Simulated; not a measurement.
# N on the C site in C: how the atoms around it move

N on the C site in C, a crystal with space group Fd3̄m: neutral, in a supercell of 128 atoms whose total spin moment was set to 1 μB. The atoms were relaxed with LDA.

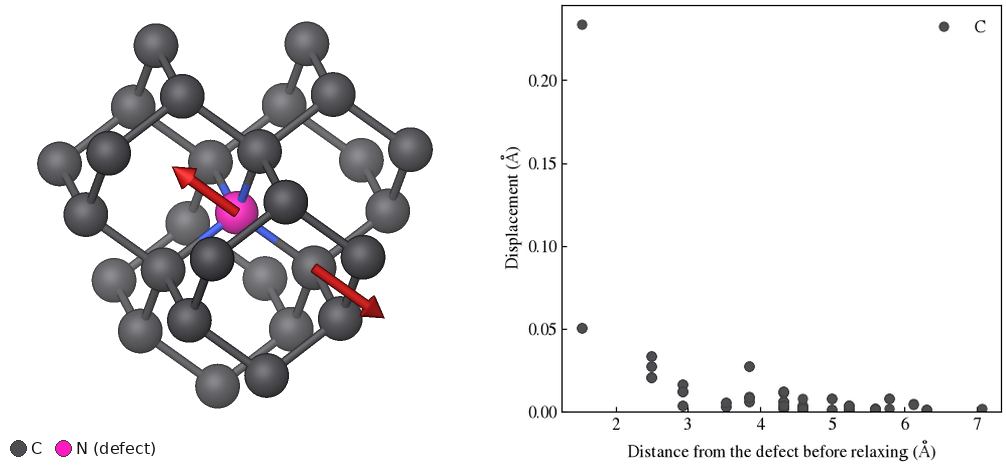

Left: the surroundings of the defect before relaxing, with arrows 6 times as long as the displacements. Right: how far each other atom moves.

The nearest neighbours of the N atom are four C. Some of them move toward it and others away: C from 1.53 Å to 1.46–1.98 Å. N itself leaves the site's centre by 0.22 Å. The largest displacement of another atom is 0.23 Å; beyond 5.0 Å, half the shortest distance between a defect and its periodic image, no atom moves by more than 0.01 Å.

Run time: 75 s on 4 threads of Arm Neoverse V2, shared host (relaxation of atoms, LDA, spin-polarised, C127N, 128 atoms, k-mesh 1×1×1, cutoff 420 eV).
